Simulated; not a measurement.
# Single-point calculation, with input and output: AcSb

- system: AcSb (Pm-3m, 2 atoms in the cell)
- method: DFT r2SCAN, scalar-relativistic, plane waves, PAW, no spin polarisation

The structure was built on a prototype by a generator; it need not be a known phase. Figures and captions count atoms from 1; the log counts them from 0 in places.

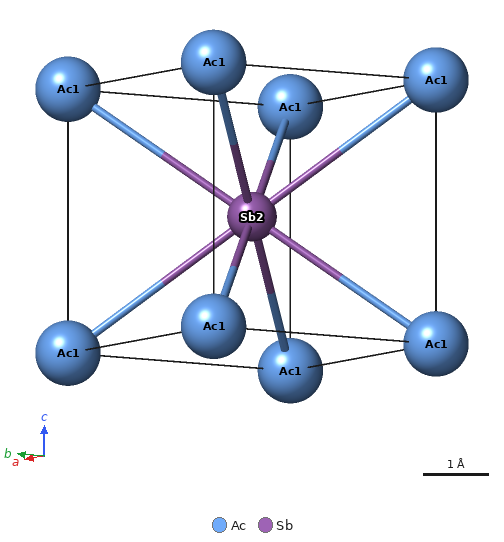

Figure 1. The structure (ball-and-stick view of the cell of the calculation, seen at an oblique angle; atoms are numbered from 1 in the order of the input).

Summary

- outcome: converged
- space group (tolerance 0.01 Å): Pm-3m (221)
- electrons treated: 36
- free energy: −22544.2174 eV
- Fermi energy: 12.754 eV
- gap on the k-point mesh: none (metallic)
- pressure: 0.19 GPa
- largest force (length of the vector): under 0.001 eV/Å
- hardware: 2 threads of Arm Neoverse V1, 24 GiB of memory available, shared host
- wall time: 7.7 s (CPU time 15 s)
- peak memory: 0.77 GiB

Remarks

Spin–orbit coupling is left out, which matters for Ac.

The input
```yaml
crystal:
  lattice:
    - [4.0977055808, 0.0, 0.0]
    - [0.0, 4.0977055808, 0.0]
    - [0.0, 0.0, 4.0977055808]
  atoms:
    - { symbol: Ac, position: [0.0, 0.0, 0.0] }
    - { symbol: Sb, position: [0.5, 0.5, 0.5] }
basis:
  ecutwfc: 600
  ecutrho_ratio: 5
kpoints:
  mp_grid: { grid: [8, 8, 8] }
hamiltonian:
  xc: r2scan
scf:
  occupations: { method: gaussian, width: 0.05 }
output:
  forces: true
  stress: true
  eigenvalues: true
```

Run as:
```bash
dft run input.yaml --threads 2 --pin off --max-ram 3072MiB --backend cpu --events-out ev --progress --plain --runs-dir out
```

What the program printed
```
Engine: dft, aarch64-unknown-linux-gnu
Pseudopotentials: kind: paw
Pseudopotential: Ac, paw, valence charge 21, recommended cutoff 590 eV (normal), Ac.paw
Pseudopotential: Sb, paw, valence charge 15, recommended cutoff 500 eV (meta_gga), Sb.paw
Functional definition: r2SCAN
  parameter k0 = 0.174
  parameter k1 = 0.065
  parameter a1 = 4.9479
  exchange = r2scan_x(k0 = k0, k1 = k1, a1 = a1)
  correlation = r2scan_c
Crystal: 2 atoms, lattice volume = 68.805 Å³
Basis set: ecut = 600 eV, 2301 PW (Γ), exchange–correlation on 160×160×160 points (64 copies of the dense FFT grid, shifted against one another)
Bands: 22, of which v1, the nominal top of the filled ones, is band 18 counted from 1 (17 counted from 0)
Symmetry: 48 space group operations
Space group: Pm-3m (ITA 221), of the structure as read, at distance tolerance 4.1e-5 Å
k-points: 35 of 512
Non-local potential: Ac, projectors of the file, l = 0: 3, l = 1: 3, l = 2: 3, l = 3: 3
Non-local potential: Sb, projectors of the file, l = 0: 2, l = 1: 2, l = 2: 2, l = 3: 2
PAW form: soft (Blöchl's): semilocal exchange-correlation on the pseudo side does not see the compensation charge
PAW frozen core: Ac, regenerated for the run's functional (the file was generated under x = pbe(κ = 0.804, μ = 0.2195149727645171), c = pbe(β = 0.06672455060314922))
PAW frozen core: Sb, regenerated for the run's functional (the file was generated under x = pbe(κ = 0.804, μ = 0.2195149727645171), c = pbe(β = 0.06672455060314922))
PAW one-centre angular grid: Ac, 590 points (default); XC on 224 Gauss nodes
PAW one-centre angular grid: Sb, 590 points (default); XC on 160 Gauss nodes
Initial density: superposition of atomic densities (chi_scale 0.1, normalization cell, long waves kept (reshape's long-wave potential 0.00 eV rms))
Initial wavefunctions: pseudopotential atomic-orbital guess
Functional: x = r2scan, c = r2scan; τ floored in thin density (d = 2e-4 eV/Å³)
SCF iter   1: F=—  HF=-22544.490074 eV  |F-HF|=—  |Δ(HF+E_count)|=         —  Δρ=3.64e-2  dr2=1.63e0  dr2_τ=5.76e-3  ethr=3.10e-3  ⟨swp⟩=11.3  Hψ=5106  notcnv=0  defer=1
preconditioner: auto → Resta (q_TF=auto, 2.449 Å⁻¹)  ε∞=5.9  [insulator: Δε(μ)=0.065 eV  Ē_g=5.694 eV  σ=0.050 eV  W_gap=0.64  n_scr=18 (ndim 8)  ℏωp=12.7 eV  f_vac=0.000  D(μ)=2.07/eV (n_scr^D=18)  ε∞_Penn≈5.9]
SCF iter   2: F=—  HF=-22544.172666 eV  |F-HF|=—  |Δ(HF+E_count)|=   3.17e-1  Δρ=1.68e-2  dr2=2.35e-1  dr2_τ=2.95e-3  ethr=3.10e-3  ⟨swp⟩=3.2  Hψ=1745  notcnv=0  defer=3
SCF iter   3: F=—  HF=-22544.188676 eV  |F-HF|=—  |Δ(HF+E_count)|=   1.60e-2  Δρ=7.53e-3  dr2=3.94e-2  dr2_τ=5.73e-4  ethr=6.53e-4  ⟨swp⟩=3.7  Hψ=1495  notcnv=0  defer=2
SCF iter   4: F=—  HF=-22544.215979 eV  |F-HF|=—  |Δ(HF+E_count)|=   2.73e-2  Δρ=1.77e-3  dr2=2.94e-3  dr2_τ=7.63e-5  ethr=1.09e-4  ⟨swp⟩=2.8  Hψ=1228  notcnv=0  defer=2
SCF iter   5: F=—  HF=-22544.217348 eV  |F-HF|=—  |Δ(HF+E_count)|=   1.37e-3  Δρ=3.33e-4  dr2=6.17e-5  dr2_τ=1.65e-6  ethr=8.16e-6  ⟨swp⟩=2.1  Hψ=1048  notcnv=0  defer=2
SCF iter   6: F=—  HF=-22544.217445 eV  |F-HF|=—  |Δ(HF+E_count)|=   9.68e-5  Δρ=8.48e-5  dr2=6.09e-6  dr2_τ=6.37e-8  ethr=1.71e-7  ⟨swp⟩=2.2  Hψ=1215  notcnv=0  defer=2
SCF iter   7: F=—  HF=-22544.217449 eV  |F-HF|=—  |Δ(HF+E_count)|=   3.74e-6  Δρ=1.52e-5  dr2=2.09e-7  dr2_τ=2.85e-9  ethr=1.69e-8  ⟨swp⟩=2.0  Hψ=1043  notcnv=0  defer=2
SCF iter   8: F=-22544.217449 eV  HF=-22544.217449 eV  |F-HF|=4.44e-10  |Δ(HF+E_count)|=   3.29e-7  Δρ=3.90e-6  dr2=1.40e-8  dr2_τ=1.13e-10  ethr=2.78e-10  ⟨swp⟩=9.7  Hψ=4884  notcnv=0
SCF 1 converged in 8 iterations: F = -22544.217449 eV  dr2 = 1.40e-8
  greatest PAW one-centre occupation: 0.994 electrons in one spin orbital (limit 2), on the Ac atom at site 0 (counted from 0), in its partial waves of l = 2
SCF converged after 8 iterations
Free energy (F): -22544.217449 eV
Harris-Foulkes:  -22544.217449 eV  (|F-HF|=4.44e-10)
Internal energy: -22544.217060 eV  (E = F + TS)
E sigma→0 (E₀):  -22544.217255 eV
Entropy (-TS):   -0.000389 eV (-0.194 meV/atom)
Fermi energy:    12.754270 eV
--- Per-component energies (eV) ---
  E_band       = -793.743055
  E_kinetic    = 602.754459
  E_local      = -4739.879435  (includes V_loc(G=0)·N_el)
  E_nonlocal   = 991.763273
  E_hartree    = 1816.819351
  E_xc         = -731.887486
  E_vxc        = -352.922838  (∫ρ·V_xc dr)
  E_paw        = -16276.760251  (= ΣΔE_a)
  E_vpaw       = -951.643889  (= ΣTr[D̂ρ^β])
  E_aug_tail   = 0.000657  (compensation charges beyond the density's cutoff)
  E_vtau       = 22.547379  (kinetic-family band-sum trace: ∫τ·v_τ [+ j·A + Jᵃ·Aᵃ] dr)
  E_ewald      = -4207.858661
  E_core_change = 0.831033  (= ΣΔE_core)
  E_smearing   = -0.000389  (= −TS)
  E_closure    = 0.000000  (closes the sum)
  Σ components = -22544.217449   (vs F -22544.217449, Δ=0.00e0)
--- Forces (eV/Å), atoms counted from 1 ---
  atom   1  Ac    -0.00000000     0.00000000     0.00000000
  atom   2  Sb     0.00000000    -0.00000000    -0.00000000
  max |Σ_I F_I| component: 7.09e-29 eV/Å
--- Stress (GPa, compression-positive) ---
        0.192011      -0.000000       0.000000
       -0.000000       0.192011       0.000000
        0.000000       0.000000       0.192011
  P = ⅓ Tr σ = 0.1920 GPa (1.920 kbar)
--- Band table (eV; the first three rows and the last of 35) ---
  k-point 0: bands = ["-63.8852", "-63.8852", "-63.8675", "-63.8675", "-63.8675", "-24.0991", "-15.8642", "-15.8642", "-15.8642", "-15.8560", "-15.8560", "-3.2155", "-3.2155", "-3.2155", "2.6701", "12.2616", "12.2616", "12.8211", "12.8211", "12.8211", "15.7936", "16.9880"]
  k-point 1: bands = ["-63.8852", "-63.8852", "-63.8675", "-63.8675", "-63.8675", "-24.0956", "-15.8647", "-15.8647", "-15.8641", "-15.8560", "-15.8546", "-3.3290", "-3.2040", "-3.2040", "2.8595", "11.4013", "12.3514", "12.6561", "12.6561", "13.2059", "16.6254", "16.7850"]
  k-point 2: bands = ["-63.8852", "-63.8851", "-63.8675", "-63.8675", "-63.8675", "-24.0871", "-15.8659", "-15.8659", "-15.8641", "-15.8559", "-15.8510", "-3.5840", "-3.1761", "-3.1761", "3.3434", "9.9597", "12.2843", "12.2843", "12.6011", "14.2703", "16.4959", "16.8035"]
  k-point 34: bands = ["-63.8849", "-63.8849", "-63.8675", "-63.8675", "-63.8675", "-24.0298", "-15.8710", "-15.8710", "-15.8710", "-15.8404", "-15.8404", "-3.6001", "-3.6001", "-3.6001", "4.7732", "9.0052", "9.0052", "9.0052", "16.9260", "16.9260", "16.9260", "18.3595"]
```
